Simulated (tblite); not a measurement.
# Run report: C$_{2}$H$_{11}$FSSi$_{4}$, geometry relaxation

The run: geometry relaxation of C$_{2}$H$_{11}$FSSi$_{4}$. Method and program: GFN2-xTB geometry optimisation, gas phase (tblite 0.8.0).

It belongs to a series of runs on one base structure; here: ring closed by a new Si-Si bond.

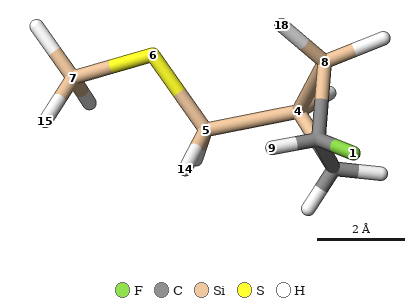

The starting structure (stick view, seen at a tilt; atoms are numbered from 1 in the order of the input). Bond lengths as drawn: C–C 1.51 Å, C–F 1.36 Å, C–H 1.11 to 1.12 Å, C–Si 1.85 to 1.87 Å, H–Si 1.45 to 1.48 Å, Si–Si 2.21 Å and S–Si 2.14 to 2.16 Å.

### Key numbers

```json
{"quantity": "outcome", "value": "converged"}
{"quantity": "total energy", "value": "−674.6951 eV"}
{"quantity": "hardware", "value": "1 CPU thread, shared host"}
{"quantity": "wall time", "value": "1.2 s"}
{"quantity": "peak memory", "value": "0.18 GiB"}
```

### Input
```
{"job": {"kind": "relax", "xc": "GFN2-xTB", "basis": "xTB"}, "charge": 0, "multiplicity": 1}
F     -3.699100     1.500700    -0.464800
C     -2.477100     0.939900    -0.285600
C     -2.319300    -0.408800    -0.946000
Si    -0.969700    -0.869900     0.229400
Si     0.973500    -0.125300    -0.502500
S      2.283100     0.523000     1.054200
Si     4.285200     0.437700     0.241200
Si    -2.143800     0.510700     1.502700
H     -1.677600     1.645900    -0.622800
H     -1.880400    -0.254000    -1.949900
H     -3.204200    -1.073400    -0.912700
H     -1.006600    -2.256100     0.718900
H      1.644100    -1.185700    -1.240600
H      0.797000     1.002100    -1.439600
H      4.327900     1.467900    -0.815600
H      5.277400     0.685500     1.296400
H      4.434400    -0.903800    -0.320900
H     -1.408300     1.530000     2.221000
H     -3.246400    -0.126700     2.229500
```

The first line tells a small driver script what to run in tblite; the rest is the geometry in Å.

Run as:
```bash
OMP_NUM_THREADS=1 python <driver script> task.json out
```

### Log
```
step      E/eV     max force
  0    -673.68796    3.302
  1    -673.97834    1.167
  2    -674.16577    1.358
  3    -674.31720    0.977
  4    -674.38083    0.512
  5    -674.41064    0.356
  6    -674.43887    0.340
  7    -674.46666    0.494
  8    -674.50334    0.560
  9    -674.53833    0.439
 10    -674.55933    0.259
 11    -674.56869    0.289
 12    -674.57707    0.344
 13    -674.58564    0.272
 14    -674.59202    0.178
 15    -674.59700    0.198
 16    -674.60135    0.180
 17    -674.60494    0.151
 18    -674.60760    0.141
 19    -674.60966    0.110
 20    -674.61160    0.111
 21    -674.61343    0.118
 22    -674.61495    0.102
 23    -674.61646    0.105
 24    -674.61845    0.137
 25    -674.62109    0.161
 26    -674.62379    0.132
 27    -674.62583    0.121
 28    -674.62751    0.115
 29    -674.62980    0.173
 30    -674.63343    0.248
 31    -674.63826    0.260
 32    -674.64327    0.197
 33    -674.64782    0.151
 34    -674.65173    0.142
 35    -674.65509    0.152
 36    -674.65799    0.112
 37    -674.66047    0.097
 38    -674.66316    0.139
 39    -674.66666    0.192
 40    -674.67027    0.173
 41    -674.67285    0.107
 42    -674.67459    0.087
 43    -674.67601    0.104
 44    -674.67737    0.120
 45    -674.67862    0.104
 46    -674.67984    0.102
 47    -674.68110    0.098
 48    -674.68207    0.105
 49    -674.68306    0.071
 50    -674.68367    0.050
 51    -674.68402    0.043
 52    -674.68431    0.054
 53    -674.68467    0.049
 54    -674.68510    0.052
 55    -674.68559    0.066
 56    -674.68618    0.079
 57    -674.68685    0.064
 58    -674.68742    0.050
 59    -674.68780    0.039
 60    -674.68808    0.037
 61    -674.68838    0.049
 62    -674.68878    0.051
 63    -674.68924    0.046
 64    -674.68962    0.040
 65    -674.68988    0.046
 66    -674.69008    0.032
 67    -674.69027    0.033
 68    -674.69053    0.033
 69    -674.69083    0.052
 70    -674.69114    0.052
 71    -674.69137    0.029
 72    -674.69150    0.026
 73    -674.69160    0.024
 74    -674.69172    0.031
 75    -674.69189    0.033
 76    -674.69210    0.035
 77    -674.69228    0.037
 78    -674.69243    0.042
 79    -674.69259    0.038
 80    -674.69277    0.032
 81    -674.69295    0.032
 82    -674.69309    0.028
 83    -674.69319    0.028
 84    -674.69329    0.026
 85    -674.69341    0.030
 86    -674.69354    0.023
 87    -674.69363    0.018
 88    -674.69370    0.019
 89    -674.69376    0.021
 90    -674.69383    0.022
 91    -674.69393    0.022
 92    -674.69404    0.024
 93    -674.69416    0.034
 94    -674.69427    0.043
 95    -674.69437    0.028
 96    -674.69447    0.021
 97    -674.69455    0.024
 98    -674.69467    0.028
 99    -674.69481    0.031
100    -674.69496    0.027
101    -674.69506    0.015
102    -674.69510    0.010
```

### Trajectory as extended XYZ (Å, eV, eV/Å), 6 of the 103 frames kept, from step=0 to step=102
```
19
Properties=species:S:1:pos:R:3:forces:R:3 step=0 energy=-673.68796
F    -3.6991    1.5007   -0.4648   -0.8710   0.7980  -0.8060
C    -2.4771    0.9399   -0.2856   -0.4270   0.7340   0.0420
C    -2.3193   -0.4088   -0.9460    0.2620   0.0040  -1.5540
Si   -0.9697   -0.8699    0.2294    0.9370  -2.7930   1.4910
Si    0.9735   -0.1253   -0.5025    1.2420   0.4340  -1.0850
S     2.2831    0.5230    1.0542    0.2920   0.0600   0.2920
Si    4.2852    0.4377    0.2412    0.0740   0.1550  -0.2580
Si   -2.1438    0.5107    1.5027   -0.1520   0.3060   2.4460
H    -1.6776    1.6459   -0.6228   -0.7670  -0.1840  -0.1890
H    -1.8804   -0.2540   -1.9499   -0.9960  -0.4860  -0.0460
H    -3.2042   -1.0734   -0.9127    0.4790   0.7650  -0.3030
H    -1.0066   -2.2561    0.7189    0.0620  -0.2100  -0.2700
H     1.6441   -1.1857   -1.2406    0.2790  -0.0180  -0.1330
H     0.7970    1.0021   -1.4396    0.1910  -0.0680   0.0970
H     4.3279    1.4679   -0.8156    0.0370  -0.2380   0.2440
H     5.2774    0.6855    1.2964   -0.4080  -0.0170  -0.1260
H     4.4344   -0.9038   -0.3209   -0.0050   0.0840   0.0260
H    -1.4083    1.5300    2.2210   -0.1850   0.3100   0.2340
H    -3.2464   -0.1267    2.2295   -0.0420   0.3660  -0.1010
19
Properties=species:S:1:pos:R:3:forces:R:3 step=20 energy=-674.61160
F    -3.8122    1.4336   -0.5289   -0.0510  -0.0270   0.0090
C    -2.5374    0.9684   -0.2447   -0.0480   0.0180  -0.0220
C    -2.2427   -0.3800   -0.9112   -0.0410   0.0420   0.0200
Si   -0.9020   -0.9953    0.3328   -0.0060   0.1100  -0.0140
Si    1.0910   -0.2450   -0.5910   -0.0620  -0.0240   0.0630
S     2.3196    0.4289    1.0628    0.0460  -0.0480  -0.0680
Si    4.2761    0.4333    0.2032    0.0170  -0.0110   0.0150
Si   -2.1463    0.5514    1.6163    0.0780  -0.0480  -0.0590
H    -1.8623    1.7408   -0.6330   -0.0150   0.0270   0.0090
H    -1.9685   -0.2984   -1.9624   -0.0030   0.0470   0.0040
H    -3.1497   -0.9814   -0.8668    0.0170  -0.0600   0.0110
H    -0.9637   -2.4548    0.5086    0.0080  -0.0700   0.0120
H     1.9231   -1.1581   -1.3784    0.0020  -0.0260   0.0140
H     0.9288    0.9449   -1.4284    0.0240   0.0190  -0.0390
H     4.3651    1.4486   -0.8410   -0.0350  -0.0170   0.0430
H     5.1307    0.7097    1.3415    0.0210   0.0080   0.0020
H     4.4821   -0.8963   -0.3627    0.0350   0.0280   0.0150
H    -1.5808    1.6720    2.3638    0.0270   0.0440  -0.0010
H    -3.3606    0.1174    2.3121   -0.0140  -0.0130  -0.0160
19
Properties=species:S:1:pos:R:3:forces:R:3 step=41 energy=-674.67285
F    -4.1260    1.1853   -0.3347   -0.0140  -0.0240   0.0080
C    -2.7544    0.9918   -0.2264   -0.0330  -0.0520  -0.0250
C    -2.3089   -0.2918   -0.9447   -0.0040  -0.0140   0.0080
Si   -0.8846   -0.8614    0.2386   -0.0840   0.0510  -0.0060
Si    1.1863   -0.3371   -0.6510   -0.0300  -0.0170  -0.0130
S     2.4356    0.0879    1.0620    0.0610   0.0040   0.0880
Si    4.3970    0.4048    0.2658   -0.0130   0.0040  -0.0160
Si   -2.1214    0.6235    1.5823   -0.0020   0.0420  -0.0250
H    -2.3179    1.8884   -0.6831    0.0580  -0.0620   0.0400
H    -2.0809   -0.1568   -2.0015    0.0110   0.0880   0.0290
H    -3.1414   -0.9952   -0.8980    0.0490  -0.0220   0.0020
H    -0.9633   -2.3172    0.4701   -0.0270  -0.0430   0.0070
H     1.9030   -1.3770   -1.3883    0.0220  -0.0460  -0.0500
H     1.2471    0.8533   -1.4984    0.0190   0.0500  -0.0220
H     4.2814    1.4658   -0.7295    0.0460  -0.0310   0.0250
H     5.1972    0.7745    1.4217   -0.0700   0.0040  -0.0310
H     4.8552   -0.8424   -0.3384   -0.0330   0.0340  -0.0050
H    -1.5623    1.7949    2.2577    0.0110   0.0440  -0.0090
H    -3.2516    0.1484    2.3885    0.0330  -0.0080  -0.0050
19
Properties=species:S:1:pos:R:3:forces:R:3 step=61 energy=-674.68838
F    -4.2225    1.0439   -0.2562   -0.0100   0.0000  -0.0190
C    -2.8377    0.9662   -0.2027    0.0130   0.0030   0.0200
C    -2.3079   -0.2569   -0.9636    0.0020  -0.0040  -0.0100
Si   -0.8736   -0.8073    0.2106   -0.0070  -0.0360   0.0320
Si    1.2200   -0.3824   -0.6800    0.0040  -0.0020  -0.0050
S     2.4664   -0.0560    1.0613   -0.0100   0.0010   0.0100
Si    4.4060    0.3908    0.2825   -0.0170   0.0000   0.0170
Si   -2.0998    0.6720    1.5737    0.0140  -0.0110   0.0180
H    -2.4832    1.9002   -0.6533   -0.0260  -0.0060  -0.0310
H    -2.0737   -0.0443   -2.0052    0.0220   0.0190  -0.0070
H    -3.0880   -1.0162   -0.9691   -0.0270  -0.0100  -0.0130
H    -1.0054   -2.2611    0.4697    0.0130   0.0340   0.0050
H     1.8789   -1.4555   -1.4299    0.0020   0.0050  -0.0150
H     1.3813    0.8224   -1.4979   -0.0110   0.0010  -0.0060
H     4.2678    1.4687   -0.6883   -0.0020  -0.0030  -0.0110
H     5.1426    0.7939    1.4652    0.0160  -0.0080   0.0080
H     4.9356   -0.8138   -0.3438   -0.0050   0.0070  -0.0060
H    -1.5758    1.9142    2.1491    0.0070  -0.0090   0.0130
H    -3.1410    0.1605    2.4706    0.0210   0.0180  -0.0010
19
Properties=species:S:1:pos:R:3:forces:R:3 step=82 energy=-674.69309
F    -4.2604    0.9086   -0.1934   -0.0120  -0.0020   0.0080
C    -2.8721    0.9454   -0.1947    0.0020  -0.0070   0.0030
C    -2.2850   -0.2393   -0.9802    0.0100  -0.0010   0.0080
Si   -0.8666   -0.8005    0.2094   -0.0080   0.0110   0.0250
Si    1.2233   -0.4048   -0.6985    0.0020   0.0040   0.0030
S     2.4561   -0.1188    1.0597   -0.0110   0.0030  -0.0040
Si    4.3889    0.3780    0.2997   -0.0010   0.0020   0.0090
Si   -2.0640    0.7068    1.5648   -0.0130  -0.0040  -0.0050
H    -2.6201    1.9017   -0.6656    0.0040   0.0050   0.0000
H    -2.0030    0.0306   -1.9969   -0.0110  -0.0030  -0.0010
H    -3.0495   -1.0105   -1.0617    0.0020   0.0060  -0.0030
H    -1.0097   -2.2408    0.5149   -0.0050  -0.0140  -0.0080
H     1.8820   -1.4588   -1.4759   -0.0020   0.0040   0.0010
H     1.3794    0.8153   -1.4954    0.0060   0.0020   0.0060
H     4.2313    1.4758   -0.6464    0.0080  -0.0120  -0.0010
H     5.1183    0.7624    1.4932    0.0150  -0.0040   0.0010
H     4.9358   -0.8052   -0.3526    0.0020   0.0140  -0.0090
H    -1.5231    1.9641    2.0941   -0.0010  -0.0150  -0.0210
H    -3.0712    0.2295    2.5182    0.0140   0.0110  -0.0130
19
Properties=species:S:1:pos:R:3:forces:R:3 step=102 energy=-674.69510
F    -4.3080    0.7293   -0.1031    0.0030  -0.0020   0.0020
C    -2.9322    0.9089   -0.1825    0.0010   0.0010   0.0010
C    -2.2776   -0.2212   -0.9980   -0.0030   0.0000  -0.0030
Si   -0.8710   -0.7930    0.2021    0.0010   0.0030   0.0000
Si    1.2295   -0.4137   -0.6921   -0.0030  -0.0010  -0.0010
S     2.4718   -0.1880    1.0683   -0.0020  -0.0050  -0.0030
Si    4.3959    0.3616    0.3208    0.0020  -0.0030   0.0040
Si   -2.0377    0.7459    1.5432    0.0060   0.0050  -0.0020
H    -2.8078    1.8842   -0.6644    0.0010  -0.0030  -0.0070
H    -1.9648    0.1114   -1.9869   -0.0070   0.0030  -0.0020
H    -3.0139   -1.0076   -1.1547    0.0030   0.0020   0.0040
H    -1.0370   -2.2317    0.5050    0.0050  -0.0010   0.0020
H     1.8659   -1.4586   -1.4990    0.0070  -0.0020   0.0040
H     1.4123    0.8229   -1.4566   -0.0050   0.0070   0.0000
H     4.2199    1.4936   -0.5806    0.0050  -0.0020   0.0040
H     5.1304    0.7022    1.5246    0.0040   0.0000   0.0000
H     4.9595   -0.7814   -0.3862   -0.0080   0.0020  -0.0050
H    -1.4456    2.0230    1.9581   -0.0050   0.0010  -0.0030
H    -2.9994    0.3520    2.5747   -0.0050  -0.0050   0.0070
```

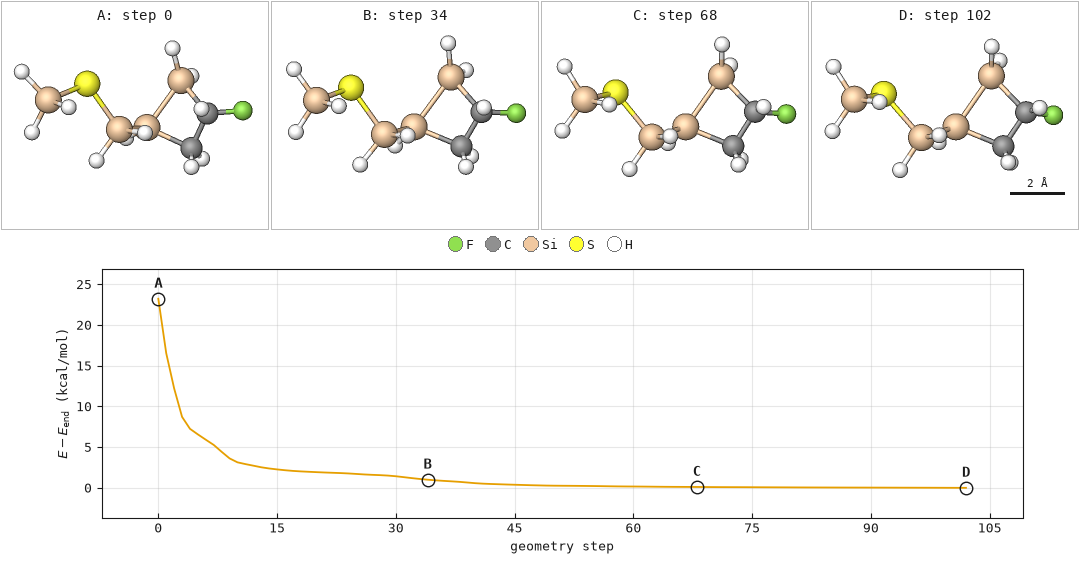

Frames of the relaxation (ball-and-stick view, seen at a tilt) above the curves, on which the letters mark them (steps are counted from 0).

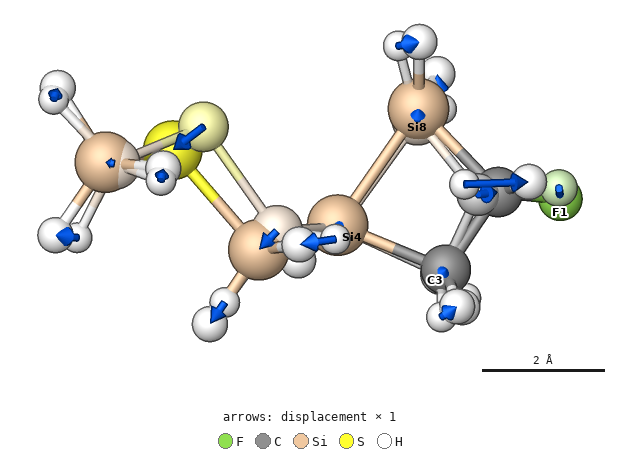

Start (faint) and end (solid) with the displacements as blue arrows, at true length (ball-and-stick view, seen at a tilt). The two geometries are laid on each other by the best rigid fit. The energy falls by 23.2 kcal/mol in 102 geometry steps. The largest force component goes from 2.8 to 0.008 eV/Å. H9 moves most after the best rigid fit: 1.16 Å. By element the largest moves are H 1.16 Å, F 1.05 Å, S 0.73 Å, C 0.47 Å, Si 0.43 Å. Distances before and after: Si4–Si8 2.215 → 2.351 Å, Si4–Si5 2.206 → 2.314 Å, C3–Si4 1.848 → 1.935 Å, C2–Si8 1.869 → 1.951 Å. Among the angles that change: Si4–Si5–S6 113.6° → 102.9°, Si4–Si5–H13 109.2° → 119.3°, C2–C3–Si4 91.2° → 101.4°. (Atoms are counted from 1 in the order of the input.)

Hardware: one thread of Arm Neoverse V2. The machine was shared with other jobs.
